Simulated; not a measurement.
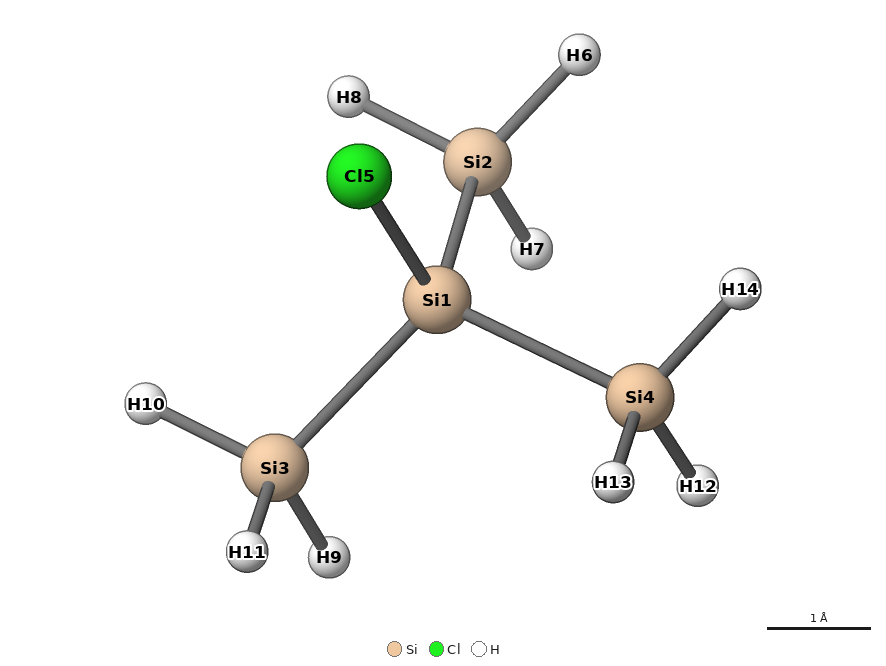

Computed geometry: PBE0-D4/def2-TZVP optimisation.

### Describe the coordination of atom 1.

Si1 has 4 neighbours (Si2 at 2.34, Si3 at 2.34, Si4 at 2.34, Cl5 at 2.08 Å); the arrangement is tetrahedral.

### How are the neighbours of atom 2 arranged?

Si2 has 4 neighbours (Si1 at 2.34, H6 at 1.49, H7 at 1.49, H8 at 1.49 Å); the arrangement is tetrahedral.

Time and hardware: the PBE0-D4/def2-TZVP relaxation behind this took 2 min (wall time) on one NVIDIA H100 GPU, with 5 threads of AMD EPYC 7R13. Shared host and GPU; development build.
